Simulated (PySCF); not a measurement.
# Run report: BF₃, single-point calculation

System: BF₃.
Method: RKS-based PBE, B def2-TZVP, F def2-TZVP; non-relativistic Hamiltonian; density fitting (PySCF 2.14.0).

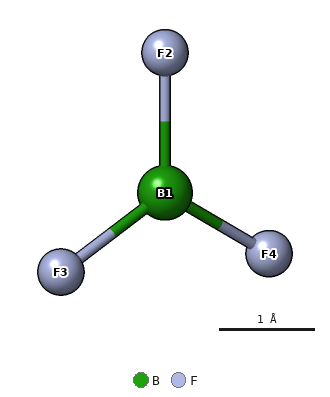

Fig. 1: The structure (ball-and-stick view, seen at a tilt; atoms are numbered from 1 in the order of the input). Bond lengths as drawn: B–F 1.49 Å.

The input:
```python
from pyscf import gto, scf, dft
mol = gto.M(atom='''
B      0.000000     0.000000     0.000000
F      1.490000     0.000000     0.000000
F     -0.745000     1.290400     0.000000
F     -0.745000    -1.290400     0.000000''',
    basis={'B': 'def2-TZVP', 'F': 'def2-TZVP'},
    charge=0, spin=0)
mf = dft.RKS(mol, xc='PBE')
mf.grids.atom_grid = (50, 194)
aux = {'B': 'def2-universal-JKFIT', 'F': 'def2-universal-JKFIT'}
mf = mf.density_fit(auxbasis=aux)
mf.conv_tol = 1e-08
mf.diis_space = 10
mf.max_cycle = 60
mf.init_guess = 'minao'
mf.verbose = 4
mf.kernel()
```

The script is an equivalent of the set-up of the self-consistent field. The run itself was carried out by a driver, which started from the orbitals of the step before it where there was one and computed the further properties.

Run on 4 threads of Arm Neoverse V2, 24 GiB of memory available, shared host.

Launch command:
```bash
OMP_NUM_THREADS=4 python axn.py task.json out
```

Output:
```
init E= -324.321178969834
  HOMO = -0.433750453813638  LUMO = -0.0624308437185455  gap/eV = 10.10412
cycle= 1 E= -324.196234629366  delta_E= 0.125  |g|= 0.879  |ddm|= 1.62
  HOMO = -0.263533663445486  LUMO = -0.105672957296626  gap/eV = 4.29561
cycle= 2 E= -323.491477874943  delta_E= 0.705  |g|= 2.28  |ddm|= 1.29
  HOMO = -0.36879578619214  LUMO = -0.0847280551640977  gap/eV = 7.72988
cycle= 3 E= -324.329508742876  delta_E= -0.838  |g|= 0.0324  |ddm|= 0.913
  HOMO = -0.372699457987997  LUMO = -0.0944279382232047  gap/eV = 7.57215
cycle= 4 E= -324.329580593313  delta_E= -7.19e-05  |g|= 0.0215  |ddm|= 0.0316
  HOMO = -0.37150827601478  LUMO = -0.0913977236216292  gap/eV = 7.62220
cycle= 5 E= -324.329681709084  delta_E= -0.000101  |g|= 0.00462  |ddm|= 0.0145
  HOMO = -0.371998297449406  LUMO = -0.0917401496372556  gap/eV = 7.62621
cycle= 6 E= -324.329684679969  delta_E= -2.97e-06  |g|= 0.000723  |ddm|= 0.0018
  HOMO = -0.372025375584601  LUMO = -0.0917261842292499  gap/eV = 7.62733
cycle= 7 E= -324.329684756732  delta_E= -7.68e-08  |g|= 0.000239  |ddm|= 0.000385
  HOMO = -0.372024732909931  LUMO = -0.0917246508069861  gap/eV = 7.62735
cycle= 8 E= -324.329684765098  delta_E= -8.37e-09  |g|= 5.45e-05  |ddm|= 0.000113
  HOMO = -0.372023569860699  LUMO = -0.091721176439362  gap/eV = 7.62742
Extra cycle  E= -324.329684762755  delta_E= 2.34e-09  |g|= 0.000135  |ddm|= 7.39e-05
converged SCF energy = -324.329684762755
```

Results in brief:

- outcome: converged
- SCF energy: −324.329685 hartree
- wall time: 3.9 s (CPU time 12 s)
- peak memory: 0.36 GiB
